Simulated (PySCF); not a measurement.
# SiN2H6: spin–spin coupling calculation

SiN2H6, computed with revPBE/pcSseg-0 indirect spin-spin coupling, non-relativistic, gas phase (PySCF 2.14.0).

The geometry comes from this level: GFN2-xTB. It belongs to a series of runs on one base structure; here: revPBE/pcSseg-0; guess sap; conv 1e-07.

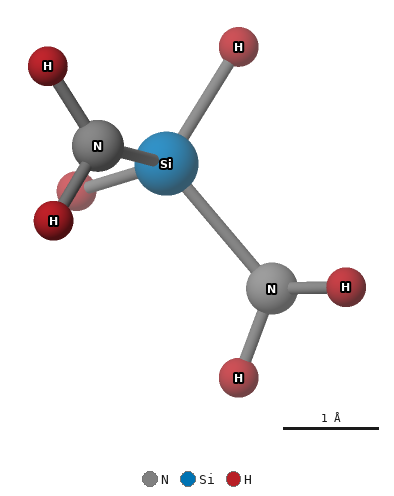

Fig. 1: The input geometry (ball-and-stick view, seen at a tilt). Bond lengths as drawn: H–N 1.01 Å, H–Si 1.46 to 1.47 Å and N–Si 1.72 to 1.73 Å.

**The input**
```
{"job": {"kind": "j", "xc": "revPBE", "basis": "pcSseg-0", "scf": {"guess": "sap", "conv": 1e-07}}, "charge": 0, "multiplicity": 1}
N      1.507952    -0.014291     0.232491
Si    -0.105777     0.582849     0.159556
N     -1.253052    -0.660824    -0.212607
H      1.710845    -0.748861     0.890450
H      2.011564    -0.178952    -0.623340
H     -0.471894     1.027746     1.500513
H     -0.037231     1.672508    -0.822326
H     -2.233242    -0.456084    -0.108468
H     -1.115603    -1.218096    -1.041450
```

The first line tells a small driver script what to run in PySCF; the rest is the geometry in Å.

Machine: 1 CPU thread, shared host.

Launched with:
```bash
OMP_NUM_THREADS=1 python <driver script> task.json out
```

**What the program printed**
```
final grid: 66144 points
cycle   1  E = -397.3035253393  dE =  3.559e+00  |g| = 3.511e+00  |ddm| = 1.632e+01
cycle   2  E = -390.7526067590  dE =  6.551e+00  |g| = 5.942e+00  |ddm| = 1.716e+01
cycle   3  E = -401.4228063672  dE = -1.067e+01  |g| = 1.475e+00  |ddm| = 5.544e+00
cycle   4  E = -401.7843816408  dE = -3.616e-01  |g| = 7.879e-01  |ddm| = 1.628e+00
cycle   5  E = -401.8864173892  dE = -1.020e-01  |g| = 4.542e-01  |ddm| = 7.391e-01
cycle   6  E = -401.9241589495  dE = -3.774e-02  |g| = 2.241e-01  |ddm| = 4.999e-01
cycle   7  E = -401.9352652178  dE = -1.111e-02  |g| = 4.433e-02  |ddm| = 2.763e-01
cycle   8  E = -401.9357126606  dE = -4.474e-04  |g| = 6.345e-03  |ddm| = 5.647e-02
cycle   9  E = -401.9357253074  dE = -1.265e-05  |g| = 6.167e-04  |ddm| = 1.294e-02
cycle  10  E = -401.9357254381  dE = -1.307e-07  |g| = 1.284e-04  |ddm| = 1.433e-03
cycle  11  E = -401.9357254441  dE = -5.980e-09  |g| = 1.269e-05  |ddm| = 3.148e-04
converged SCF energy = -401.9357254441

Indirect spin-spin couplings (Hz)
  i      j    bonds     total        FC       PSO       DSO        SD
  0 N    1 Si   1     17.828    20.578    -3.059     0.032     0.277
  0 N    2 N    2      2.277     2.241    -0.013    -0.010     0.058
  0 N    3 H    1    -70.809   -67.444    -2.972    -0.387    -0.006
  0 N    4 H    1    -71.834   -68.354    -3.062    -0.388    -0.030
  0 N    5 H    2     -4.824    -5.014     0.058     0.109     0.022
  0 N    6 H    2     -8.156    -8.368     0.107     0.085     0.020
  0 N    7 H    3     -1.247    -1.472    -0.003     0.246    -0.017
  0 N    8 H    3      0.059     0.028     0.015     0.061    -0.046
  1 Si   2 N    1     11.856    14.338    -2.708     0.032     0.194
  1 Si   3 H    2      3.432     2.215     0.878     0.342    -0.004
  1 Si   4 H    2      0.929    -0.307     0.910     0.357    -0.031
  1 Si   5 H    1   -286.118  -286.880     0.791    -0.362     0.333
  1 Si   6 H    1   -267.650  -268.399     0.810    -0.359     0.298
  1 Si   7 H    2     -3.074    -4.077     0.761     0.345    -0.102
  1 Si   8 H    2      3.037     1.957     0.744     0.345    -0.009
  2 N    3 H    3      0.816     0.836    -0.052     0.059    -0.027
  2 N    4 H    3      1.132     1.093    -0.074     0.108     0.005
  2 N    5 H    2    -11.824   -12.002     0.076     0.089     0.014
  2 N    6 H    2     -2.156    -2.346     0.035     0.159    -0.005
  2 N    7 H    1    -68.830   -65.295    -3.107    -0.384    -0.043
  2 N    8 H    1    -68.471   -64.948    -3.102    -0.388    -0.033
  3 H    4 H    2     -7.578    -6.577     2.632    -4.266     0.633
  3 H    5 H    3      0.149     0.675     0.090    -0.649     0.033
  3 H    6 H    3      4.866     7.243     0.713    -3.069    -0.021
  3 H    7 H    4     -1.673    -0.328     0.524    -1.852    -0.017
  3 H    8 H    4     -0.498     0.018     0.204    -0.730     0.009
  4 H    5 H    3      4.351     6.722     0.693    -3.045    -0.020
  4 H    6 H    3      0.672     0.958    -0.025    -0.307     0.046
  4 H    7 H    4     -1.834    -0.309     0.602    -2.122    -0.006
  5 H    6 H    2      4.944     6.789     0.233    -2.157     0.078
  5 H    7 H    3     -0.202     0.151     0.059    -0.465     0.053
  5 H    8 H    3      5.895     8.241     0.721    -3.043    -0.025
  6 H    7 H    3     -2.090    -1.071     0.295    -1.344     0.031
  6 H    8 H    3     -1.803    -0.905     0.226    -1.150     0.026
  7 H    8 H    2     -8.008    -7.112     2.689    -4.231     0.646
```

**Summary**

```json
{"quantity": "outcome", "value": "converged"}
{"quantity": "total energy", "value": "−401.935725 hartree"}
{"quantity": "HOMO", "value": "−5.21 eV"}
{"quantity": "LUMO", "value": "0.89 eV"}
{"quantity": "dipole moment", "value": "1.97 D"}
{"quantity": "wall time", "value": "2.9 s"}
{"quantity": "peak memory", "value": "0.58 GiB"}
```

**Remarks**

Settings chosen away from the usual ones: revPBE/pcSseg-0; guess sap; conv 1e-07.

Hardware: one thread of Intel Xeon Platinum 8488C. The machine was shared with other jobs.
